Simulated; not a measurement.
# C$_{6}$H$_{14}$ (charge +1): single-point calculation

System: C$_{6}$H$_{14}$, charge +1, multiplicity 2.
Method: BLYP/6-31G*, UKS.

The geometry is that of the parent species in another charge or spin state. The geometry comes from this level: PBE0-D4/def2-TZVP.

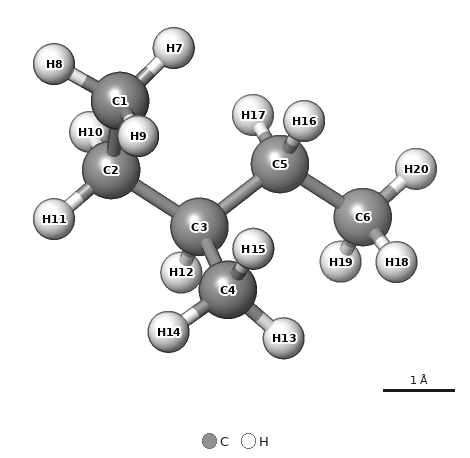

**Figure 1.** The structure (ball-and-stick view, seen at a tilt; atoms are numbered from 1 in the order of the input).

Input:
```yaml
crystal:
  periodic: [false, false, false]
  atoms:
    - {symbol: C, position_ang: [1.125630, 1.078610, -1.669680]}
    - {symbol: C, position_ang: [1.464920, 0.572810, -0.275730]}
    - {symbol: C, position_ang: [0.387480, -0.281410, 0.397620]}
    - {symbol: C, position_ang: [0.126460, -1.571640, -0.369230]}
    - {symbol: C, position_ang: [-0.894960, 0.511770, 0.642950]}
    - {symbol: C, position_ang: [-1.897940, -0.190030, 1.543490]}
    - {symbol: H, position_ang: [0.238600, 1.716340, -1.665820]}
    - {symbol: H, position_ang: [1.949530, 1.670050, -2.075590]}
    - {symbol: H, position_ang: [0.941440, 0.257290, -2.366290]}
    - {symbol: H, position_ang: [1.681880, 1.429700, 0.372280]}
    - {symbol: H, position_ang: [2.390230, -0.012470, -0.324030]}
    - {symbol: H, position_ang: [0.785680, -0.559490, 1.383310]}
    - {symbol: H, position_ang: [-0.518720, -2.250110, 0.192190]}
    - {symbol: H, position_ang: [1.060620, -2.101830, -0.573730]}
    - {symbol: H, position_ang: [-0.361430, -1.374220, -1.328030]}
    - {symbol: H, position_ang: [-1.370520, 0.742100, -0.317140]}
    - {symbol: H, position_ang: [-0.627310, 1.476880, 1.088920]}
    - {symbol: H, position_ang: [-2.271080, -1.113650, 1.095320]}
    - {symbol: H, position_ang: [-1.447820, -0.447930, 2.506780]}
    - {symbol: H, position_ang: [-2.762700, 0.447230, 1.742430]}
basis:
  gaussian: {orbitals: 6-31G_st_-spherical.json}
magnetization: {spin_polarized: true, initial_magnetization: 1}
accuracy: high
output: {orbitals: {seedname: orbitals}}
hamiltonian: {xc: {name: BLYP}}
total_charge: 1
```

Launched with:
```bash
dft run in.yaml --threads 1 --pin off --max-ram 3480MiB --events-out events.jsonl --progress --plain --runs-dir runs
```

The program's output:
```
Functional definition: BLYP
  name "BLYP"
  parameter beta = 0.0042
  parameter a = 0.04918
  parameter b = 0.132
  parameter c = 0.2533
  parameter d = 0.349
  exchange = b88_x(beta = beta)
  correlation = lyp_c(a = a, b = b, c = c, d = d)
2989 factors; integrals over basis functions are off by at most 3.3e-9 eV
mean field evaluation 1: about -6412.8475 eV, gradient 6.8e1 eV
mean field evaluation 2: about -6378.1497 eV, gradient 1.0e2 eV
mean field evaluation 4: about -6435.0706 eV, gradient 1.5e1 eV
mean field evaluation 8: about -6436.5195 eV, gradient 7.9e-1 eV
mean field evaluation 16: about -6436.5003 eV, gradient 4.3e-3 eV
mean field evaluation 32: about -6436.2511 eV, gradient 4.0e0 eV
mean field evaluation 64: about -6436.3573 eV, gradient 7.5e-1 eV
mean field -6436.50029955 eV, -236.5370231918 hartree, gradient 8.3e-8 eV, S^2 0.750811; 10 other end points of the search recorded, 0 dependent functions left out
reference -6436.50035335 eV, -236.5370251691 hartree; 25, 24 occupied and 87, 88 virtual orbitals, 2989 factors
Total energy: -6436.50035335 eV, -236.5370251691 hartree
```

Summary:

```tsv
quantity	value
outcome	converged
total energy	−236.537025 hartree
basis functions	112
⟨S²⟩	0.751
SCF solution under orbital rotations	stable
HOMO (either spin)	−12.66 eV
LUMO (either spin)	−12.49 eV
hardware	1 thread of Arm Neoverse V1, 24 GiB of memory available, shared host
wall time	45 s
peak memory	0.54 GiB
```
